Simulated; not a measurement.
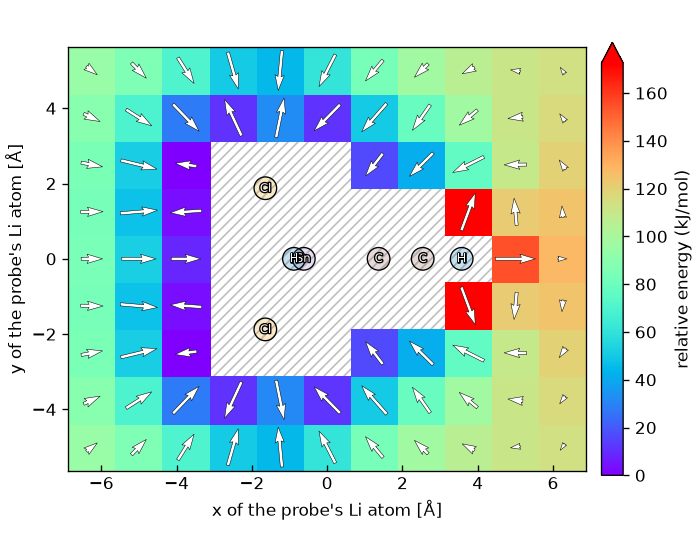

Energy landscape of C₂H₂Cl₂Sn (SMILES C#[C][SnH]([Cl])[Cl]) with the probe Li+. The probe is moved over the molecule's main plane. First axis: x of the probe's Li atom. Second axis: y of the probe's Li atom. Nothing is relaxed (molecule and probe rigid). The grid has 11 × 9 points. At 22 points there is no value (left out of the scan, as a rule where atoms come close). Points are written as (first, second). Energies are in kJ/mol, from the lowest grid point. Energies and slopes of some neighbouring points disagree (a jump in structure or state, or too coarse a mesh). All numbers below come from an electronic-structure code, RKS PBE0-D4/def2-SVP.

The picture shows one coloured cell a grid point, arrows along the force (downhill), their lengths compressed, labelled circles for the molecule's atoms, projected on the plane, one colour for all values above the top of the scale, hatched blanks where no value was computed. 

Describe this landscape.

The lowest grid point is at (−3.75 Å, 2.50 Å) [nearest 1 Cl at 2.22 Å]. The highest grid point, (3.75 Å, −1.25 Å) [nearest 1 H at 1.37 Å], lies 173 kJ/mol above the lowest.

The values on the grid:

| y of the probe's Li atom ↓, x of the probe's Li atom → | −6.25 | −5.00 | −3.75 | −2.50 | −1.25 | 0.00 | 1.25 | 2.50 | 3.75 | 5.00 | 6.25 |
| --- | --- | --- | --- | --- | --- | --- | --- | --- | --- | --- | --- |
| 5.00 | 95 | 86 | 70 | 50 | 45 | 61 | 83 | 97 | 106 | 111 | 114 |
| 3.75 | 90 | 69 | 28 | 11 | 32 | 11 | 51 | 78 | 98 | 111 | 116 |
| 2.50 | 85 | 51 | 0 | – | – | – | 17 | 41 | 76 | 110 | 120 |
| 1.25 | 83 | 48 | 3 | – | – | – | – | – | 173 | 122 | 125 |
| 0.00 | 84 | 52 | 9 | – | – | – | – | – | – | 155 | 128 |
| −1.25 | 83 | 48 | 3 | – | – | – | – | – | 173 | 122 | 125 |
| −2.50 | 85 | 51 | 0 | – | – | – | 17 | 41 | 76 | 109 | 120 |
| −3.75 | 90 | 69 | 28 | 11 | 32 | 12 | 51 | 78 | 98 | 111 | 116 |
| −5.00 | 95 | 86 | 70 | 50 | 45 | 61 | 83 | 97 | 106 | 111 | 114 |

Each point was launched as `dft run input.yaml --threads 1 --pin off --max-ram 2560MiB --backend cpu --events-out ev --progress --plain --runs-dir out`. Time for the 77 points that were run: 8.6 min on 1 thread of Arm Neoverse V2 (shared host).
